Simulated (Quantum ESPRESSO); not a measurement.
# BeS, zinc blende or diamond type, strained in the (001) plane: a series in biaxial strain in the plane, part 3 of 6

What law, if any, do the results for BeS, zinc blende or diamond type, strained in the (001) plane follow against biaxial strain in the plane?

Quantum ESPRESSO 7.5; plane-wave DFT, PBE, GBRV ultrasoft pseudopotentials.

So far. Step 2 (Variable-cell relaxation of the reference):  The last row is no step: it is a fresh SCF in the final cell with a new plane-wave basis, -0 meV from the row before. Step 3 (Relaxing cell and ions, -4 %):  The last row is no step: it is a fresh SCF in the final cell with a new plane-wave basis, -0 meV from the row before.

The structure was built from a prototype and need not be the compound's stable phase.

**5. Complex band structure, -4 %**

Level of this step: complex band structure by pwcond; plane-wave DFT, PBE, GBRV ultrasoft pseudopotentials (Quantum ESPRESSO).

pwcond with ikind = 0 solves for the decaying states at each energy.

File m0.cbs.in:

```
&inputcond
  outdir = './out'
  prefixl = 'm0.scf'
  band_file = 'm0.cbs'
  ikind = 0
  ewind = 4.0
  epsproj = 1e-05
  nz1 = 7
  energy0 = 4.95
  denergy = -0.15
/
3
  0.00000000 0.00000000 1.00000000
  0.50000000 0.00000000 1.00000000
  0.50000000 0.50000000 1.00000000
41
```

On the command line:

```bash
$ OMP_NUM_THREADS=1 mpirun -n 4 pwcond.x -in m0.cbs.in > m0.cbs.out
```

Log:

```text
[banner, memory and clock lines left out]
Program PWCOND v.7.5 starts

          URL

     ./out/m0.scf.save/

     IMPORTANT: XC functional enforced from input :
     Exchange-correlation= PBE
                           (   1   4   3   4   0   0   0)
     Any further DFT definition will be discarded
     Please, verify this is what you really want

     Reading collected, re-writing distributed wavefunctions

===== INPUT FILE containing the left lead =====

     GEOMETRY:

     lattice parameter (alat)  =       6.2570  a.u.
     the volume                =     371.6263 (a.u.)^3
     the cross section         =      39.1497 (a.u.)^2
     l of the unit cell        =       1.5171 (alat)
     number of atoms/cell      =            4
     number of atomic types    =            2

     crystal axes: (cart. coord. in units of alat)
               a(1) = (  1.0000  0.0000  0.0000 )
               a(2) = (  0.0000  1.0000  0.0000 )
               a(3) = (  0.0000  0.0000  1.5171 )

   Cartesian axes

     site n.     atom                  positions (alat units)
          1        Be     tau(  1)=(  0.0000  0.0000  1.5171  )
          2        S      tau(  2)=(  0.5000  0.0000  0.3793  )
          3        Be     tau(  3)=(  0.5000  0.5000  0.7585  )
          4        S      tau(  4)=(  0.0000  0.5000  1.1378  )

     nr1s                      =           25
     nr2s                      =           25
     nr3s                      =           40
     nr1sx                     =           25
     nr2sx                     =           25
     nr3sx                     =           40
     nr1                       =           30
     nr2                       =           30
     nr3                       =           45
     nr1x                      =           30
     nr2x                      =           30
     nr3x                      =           45

 _______________________________
  Radii of nonlocal spheres:

     type       ibeta     ang. mom.          radius (alat units)
       Be         1         0                    0.2583
       Be         2         0                    0.2583
       Be         3         0                    0.2583
       Be         4         1                    0.2583
       Be         5         1                    0.2583
       Be         6         2                    0.2583
       S          1         0                    0.2410
       S          2         0                    0.2410
       S          3         1                    0.2410
       S          4         1                    0.2410
       S          5         2                    0.2410
       S          6         2                    0.2410
----- General information -----

----- Complex band structure calculation -----

     nrx                       =           25
     nry                       =           25
     nz1                       =            7

     energy0               =         5.0E+00
     denergy               =        -1.5E-01
     nenergy               =         41
     ecut2d                =         4.0E+01
     ewind                 =         4.0E+00
     epsproj               =         1.0E-05

     number of k_|| points=    3
                       cryst. coord.
        k(    1) = (   0.0000000   0.0000000), wk =   0.3333333
        k(    2) = (   0.5000000   0.0000000), wk =   0.3333333
        k(    3) = (   0.5000000   0.5000000), wk =   0.3333333
----- Information about left lead -----

     nocros                   =           14
     noins                    =           50
     norb                     =           78
     norbf                    =           78
     nrz                      =           40

      iorb      type   ibeta   ang. mom.   m       position (alat)
        1        1       1        0        1   taunew(   1)=(  0.0000  0.0000  0.0000)
        2        1       2        0        1   taunew(   2)=(  0.0000  0.0000  0.0000)
        3        1       3        0        1   taunew(   3)=(  0.0000  0.0000  0.0000)
        4        1       4        1        1   taunew(   4)=(  0.0000  0.0000  0.0000)
        5        1       4        1        2   taunew(   5)=(  0.0000  0.0000  0.0000)
        6        1       4        1        3   taunew(   6)=(  0.0000  0.0000  0.0000)
        7        1       5        1        1   taunew(   7)=(  0.0000  0.0000  0.0000)
        8        1       5        1        2   taunew(   8)=(  0.0000  0.0000  0.0000)
        9        1       5        1        3   taunew(   9)=(  0.0000  0.0000  0.0000)
       10        1       6        2        1   taunew(  10)=(  0.0000  0.0000  0.0000)
       11        1       6        2        2   taunew(  11)=(  0.0000  0.0000  0.0000)
       12        1       6        2        3   taunew(  12)=(  0.0000  0.0000  0.0000)
       13        1       6        2        4   taunew(  13)=(  0.0000  0.0000  0.0000)
       14        1       6        2        5   taunew(  14)=(  0.0000  0.0000  0.0000)
       15        2       1        0        1   taunew(  15)=(  0.5000  0.0000  0.3793)
       16        2       2        0        1   taunew(  16)=(  0.5000  0.0000  0.3793)
       17        2       3        1        1   taunew(  17)=(  0.5000  0.0000  0.3793)
       18        2       3        1        2   taunew(  18)=(  0.5000  0.0000  0.3793)
       19        2       3        1        3   taunew(  19)=(  0.5000  0.0000  0.3793)
       20        2       4        1        1   taunew(  20)=(  0.5000  0.0000  0.3793)
       21        2       4        1        2   taunew(  21)=(  0.5000  0.0000  0.3793)
       22        2       4        1        3   taunew(  22)=(  0.5000  0.0000  0.3793)
       23        2       5        2        1   taunew(  23)=(  0.5000  0.0000  0.3793)
       24        2       5        2        2   taunew(  24)=(  0.5000  0.0000  0.3793)
       25        2       5        2        3   taunew(  25)=(  0.5000  0.0000  0.3793)
       26        2       5        2        4   taunew(  26)=(  0.5000  0.0000  0.3793)
       27        2       5        2        5   taunew(  27)=(  0.5000  0.0000  0.3793)
       28        2       6        2        1   taunew(  28)=(  0.5000  0.0000  0.3793)
       29        2       6        2        2   taunew(  29)=(  0.5000  0.0000  0.3793)
       30        2       6        2        3   taunew(  30)=(  0.5000  0.0000  0.3793)
       31        2       6        2        4   taunew(  31)=(  0.5000  0.0000  0.3793)
       32        2       6        2        5   taunew(  32)=(  0.5000  0.0000  0.3793)
       33        1       1        0        1   taunew(  33)=(  0.5000  0.5000  0.7585)
       34        1       2        0        1   taunew(  34)=(  0.5000  0.5000  0.7585)
[...]
55        2       5        2        1   taunew(  55)=(  0.0000  0.5000  1.1378)
       56        2       5        2        2   taunew(  56)=(  0.0000  0.5000  1.1378)
       57        2       5        2        3   taunew(  57)=(  0.0000  0.5000  1.1378)
       58        2       5        2        4   taunew(  58)=(  0.0000  0.5000  1.1378)
       59        2       5        2        5   taunew(  59)=(  0.0000  0.5000  1.1378)
       60        2       6        2        1   taunew(  60)=(  0.0000  0.5000  1.1378)
       61        2       6        2        2   taunew(  61)=(  0.0000  0.5000  1.1378)
       62        2       6        2        3   taunew(  62)=(  0.0000  0.5000  1.1378)
       63        2       6        2        4   taunew(  63)=(  0.0000  0.5000  1.1378)
       64        2       6        2        5   taunew(  64)=(  0.0000  0.5000  1.1378)
       65        1       1        0        1   taunew(  65)=(  0.0000  0.0000  1.5171)
       66        1       2        0        1   taunew(  66)=(  0.0000  0.0000  1.5171)
       67        1       3        0        1   taunew(  67)=(  0.0000  0.0000  1.5171)
       68        1       4        1        1   taunew(  68)=(  0.0000  0.0000  1.5171)
       69        1       4        1        2   taunew(  69)=(  0.0000  0.0000  1.5171)
       70        1       4        1        3   taunew(  70)=(  0.0000  0.0000  1.5171)
       71        1       5        1        1   taunew(  71)=(  0.0000  0.0000  1.5171)
       72        1       5        1        2   taunew(  72)=(  0.0000  0.0000  1.5171)
       73        1       5        1        3   taunew(  73)=(  0.0000  0.0000  1.5171)
       74        1       6        2        1   taunew(  74)=(  0.0000  0.0000  1.5171)
       75        1       6        2        2   taunew(  75)=(  0.0000  0.0000  1.5171)
       76        1       6        2        3   taunew(  76)=(  0.0000  0.0000  1.5171)
       77        1       6        2        4   taunew(  77)=(  0.0000  0.0000  1.5171)
       78        1       6        2        5   taunew(  78)=(  0.0000  0.0000  1.5171)
    k slab    z(k)  z(k+1)     crossing(iorb=1,norb)
    1   0.0000 0.0379 0.0379   111111111111110000000000000000000000000000000000000000000000000000000000000000
    2   0.0379 0.0759 0.0379   111111111111110000000000000000000000000000000000000000000000000000000000000000
    3   0.0759 0.1138 0.0379   111111111111110000000000000000000000000000000000000000000000000000000000000000
    4   0.1138 0.1517 0.0379   111111111111111111111111111111110000000000000000000000000000000000000000000000
    5   0.1517 0.1896 0.0379   111111111111111111111111111111110000000000000000000000000000000000000000000000
    6   0.1896 0.2276 0.0379   111111111111111111111111111111110000000000000000000000000000000000000000000000
    7   0.2276 0.2655 0.0379   111111111111111111111111111111110000000000000000000000000000000000000000000000
    8   0.2655 0.3034 0.0379   000000000000001111111111111111110000000000000000000000000000000000000000000000
    9   0.3034 0.3413 0.0379   000000000000001111111111111111110000000000000000000000000000000000000000000000
   10   0.3413 0.3793 0.0379   000000000000001111111111111111110000000000000000000000000000000000000000000000
   11   0.3793 0.4172 0.0379   000000000000001111111111111111110000000000000000000000000000000000000000000000
   12   0.4172 0.4551 0.0379   000000000000001111111111111111110000000000000000000000000000000000000000000000
   13   0.4551 0.4931 0.0379   000000000000001111111111111111110000000000000000000000000000000000000000000000
   14   0.4931 0.5310 0.0379   000000000000001111111111111111111111111111111100000000000000000000000000000000
   15   0.5310 0.5689 0.0379   000000000000001111111111111111111111111111111100000000000000000000000000000000
   16   0.5689 0.6068 0.0379   000000000000001111111111111111111111111111111100000000000000000000000000000000
   17   0.6068 0.6448 0.0379   000000000000001111111111111111111111111111111100000000000000000000000000000000
   18   0.6448 0.6827 0.0379   000000000000000000000000000000001111111111111100000000000000000000000000000000
   19   0.6827 0.7206 0.0379   000000000000000000000000000000001111111111111100000000000000000000000000000000
   20   0.7206 0.7585 0.0379   000000000000000000000000000000001111111111111100000000000000000000000000000000
   21   0.7585 0.7965 0.0379   000000000000000000000000000000001111111111111100000000000000000000000000000000
   22   0.7965 0.8344 0.0379   000000000000000000000000000000001111111111111100000000000000000000000000000000
   23   0.8344 0.8723 0.0379   000000000000000000000000000000001111111111111100000000000000000000000000000000
   24   0.8723 0.9103 0.0379   000000000000000000000000000000001111111111111111111111111111111100000000000000
   25   0.9103 0.9482 0.0379   000000000000000000000000000000001111111111111111111111111111111100000000000000
   26   0.9482 0.9861 0.0379   000000000000000000000000000000001111111111111111111111111111111100000000000000
   27   0.9861 1.0240 0.0379   000000000000000000000000000000001111111111111111111111111111111100000000000000
   28   1.0240 1.0620 0.0379   000000000000000000000000000000000000000000000011111111111111111100000000000000
   29   1.0620 1.0999 0.0379   000000000000000000000000000000000000000000000011111111111111111100000000000000
   30   1.0999 1.1378 0.0379   000000000000000000000000000000000000000000000011111111111111111100000000000000
   31   1.1378 1.1757 0.0379   000000000000000000000000000000000000000000000011111111111111111100000000000000
   32   1.1757 1.2137 0.0379   000000000000000000000000000000000000000000000011111111111111111100000000000000
   33   1.2137 1.2516 0.0379   000000000000000000000000000000000000000000000011111111111111111100000000000000
   34   1.2516 1.2895 0.0379   000000000000000000000000000000000000000000000011111111111111111111111111111111
   35   1.2895 1.3275 0.0379   000000000000000000000000000000000000000000000011111111111111111111111111111111
   36   1.3275 1.3654 0.0379   000000000000000000000000000000000000000000000011111111111111111111111111111111
   37   1.3654 1.4033 0.0379   000000000000000000000000000000000000000000000011111111111111111111111111111111
   38   1.4033 1.4412 0.0379   000000000000000000000000000000000000000000000000000000000000000011111111111111
   39   1.4412 1.4792 0.0379   000000000000000000000000000000000000000000000000000000000000000011111111111111
   40   1.4792 1.5171 0.0379   000000000000000000000000000000000000000000000000000000000000000011111111111111
 ngper, shell number =          121          20
 ngper, n2d =          121         108
---  E-Ef =    4.9500000  k =    0.0000000   0.0000000
---  ie =          1  ik =          1
 Nchannels of the left tip =            1
 Right moving states:
   k1(2pi/a)   k2(2pi/a)   E-Ef (eV)
  -0.3497471   0.0000000   4.9500000
 Left moving states:
   k1(2pi/a)   k2(2pi/a)   E-Ef (eV)
   0.3497267  -0.0000000   4.9500000

---  E-Ef =    4.8000000  k =    0.0000000   0.0000000
---  ie =          2  ik =          1
 Nchannels of the left tip =            1
 Right moving states:
   k1(2pi/a)   k2(2pi/a)   E-Ef (eV)
  -0.4036268   0.0000000   4.8000000
 Left moving states:
   k1(2pi/a)   k2(2pi/a)   E-Ef (eV)
   0.4036103  -0.0000000   4.8000000
[... further energies and points left out ...]
---  E-Ef =   -0.9000000  k =    0.5000000   0.5000000
---  ie =         40  ik =          3
 Nchannels of the left tip =            0
 Right moving states:
   k1(2pi/a)   k2(2pi/a)   E-Ef (eV)
 Left moving states:
   k1(2pi/a)   k2(2pi/a)   E-Ef (eV)

---  E-Ef =   -1.0500000  k =    0.5000000   0.5000000
---  ie =         41  ik =          3
 Nchannels of the left tip =            0
 Right moving states:
   k1(2pi/a)   k2(2pi/a)   E-Ef (eV)
 Left moving states:
   k1(2pi/a)   k2(2pi/a)   E-Ef (eV)

Note: The following floating-point exceptions are signalling: IEEE_UNDERFLOW_FLAG IEEE_DENORMAL
Note: The following floating-point exceptions are signalling: IEEE_UNDERFLOW_FLAG IEEE_DENORMAL
Note: The following floating-point exceptions are signalling: IEEE_UNDERFLOW_FLAG IEEE_DENORMAL
Note: The following floating-point exceptions are signalling: IEEE_UNDERFLOW_FLAG IEEE_DENORMAL
```

It took 99 s on 4 MPI ranks of Intel Xeon Platinum 8488C (Sapphire Rapids), shared host; peak memory 0.27 GiB.

K across = (0, 0) in the cell's reciprocal vectors; values within 0.0025 1/Å of each other count once, columns are sorted by size at each energy, a dash where no further value was kept. The Im kz of the slowest decaying states by energy, zero at the highest filled level of the SCF mesh:

```
energy (eV)  decay 1 (Å⁻¹)  decay 2 (Å⁻¹)  decay 3 (Å⁻¹)
     -1.050          0.928           1.86           2.01
     -0.450          0.863           1.81           1.97
      0.000          0.012          0.187          0.811
      0.450          0.236          0.254          0.757
      1.050          0.307          0.326          0.677
      1.500          0.333           0.36           0.61
      1.950          0.349          0.379          0.534
      2.550          0.359          0.384          0.406
      3.000          0.261          0.359          0.377
      3.450          0.353           0.36          0.905
      4.050          0.322          0.335          0.703
      4.500          0.278          0.315           0.52
```

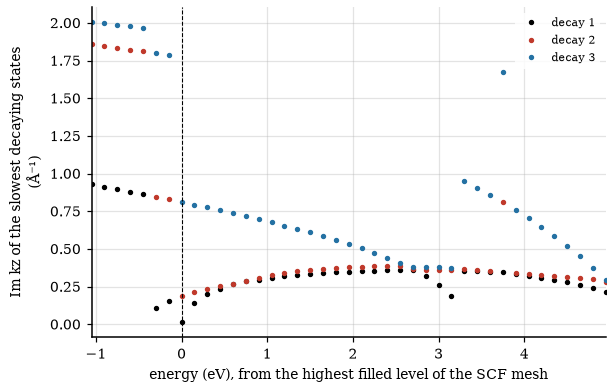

Im kz of the slowest decaying states, plotted against energy.

K across = (1/2, 0) in the cell's reciprocal vectors; values within 0.0025 1/Å of each other count once, columns are sorted by size at each energy, a dash where no further value was kept. Im kz of the slowest decaying states against energy, zero at the highest filled level of the SCF mesh:

```
energy (eV)  decay 1 (Å⁻¹)  decay 2 (Å⁻¹)  decay 3 (Å⁻¹)
      -1.05          0.208          0.458           1.60
      -0.60          0.269          0.569           1.55
      -0.15          0.309          0.712           1.50
       0.00          0.319          0.735           1.48
       0.30          0.336          0.766           1.45
       0.75          0.353          0.789           1.40
       1.20          0.363          0.795           1.34
       1.65          0.366           0.79           1.29
       2.25          0.361           0.77           1.21
       2.70          0.349          0.749           1.15
       3.15           0.33          0.721           1.08
       3.60          0.302          0.687           1.01
       4.05          0.263          0.648          0.935
       4.50          0.204          0.601          0.851
       4.95          0.096          0.547          0.754
```

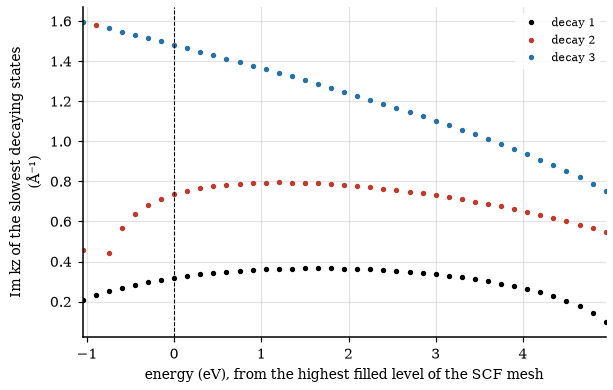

Im kz of the slowest decaying states against energy.

K across = (1/2, 1/2) in the cell's reciprocal vectors; values within 0.0025 1/Å of each other count once, columns are sorted by size at each energy, a dash where no further value was kept. The Im kz of the slowest decaying states by energy, zero at the highest filled level of the SCF mesh:

```
energy (eV)  decay 1 (Å⁻¹)  decay 2 (Å⁻¹)  decay 3 (Å⁻¹)
      -1.05          0.397          0.478           2.36
      -0.60          0.397          0.493           2.33
      -0.15          0.388          0.499           2.31
       0.00          0.384            0.5            2.3
       0.30          0.372          0.498           2.28
       0.75          0.348          0.491           2.25
       1.20          0.315          0.478           2.23
       1.65          0.271          0.459           2.20
       2.25          0.184          0.424           2.16
       2.70          0.019           0.39           2.13
       3.15          0.346           2.11           2.13
       3.60          0.291           2.08           2.10
       4.05          0.214           2.05           2.06
       4.50          0.059           2.02           2.03
       4.95           1.99           2.00           2.06
```

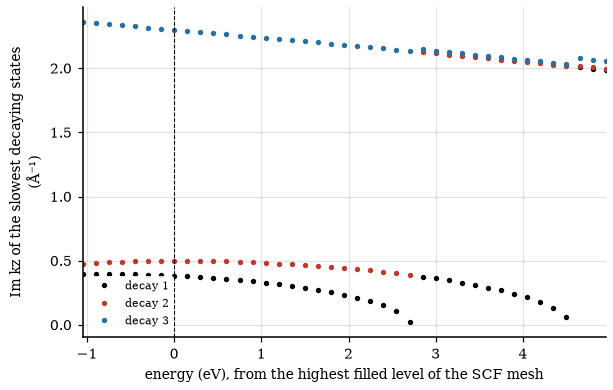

Im kz of the slowest decaying states, plotted against energy.

(Part 3 of 6 ends here.)

[Logs are printed without paths, hosts, clocks, repeated set-up lines and the standing remarks that a program may print on its own settings, such as how far it seeks lower states.]

[Hosts, paths, dates, database ids (printed as entryN), source tags and the programs' standing remarks are cut or masked in the printed files.]

[Maps of the electrostatic potential energy from the unnamed code leave out the sawtooth potential of an applied field or a dipole correction, so their vacuum need not be flat; planar profiles and work functions include it.]
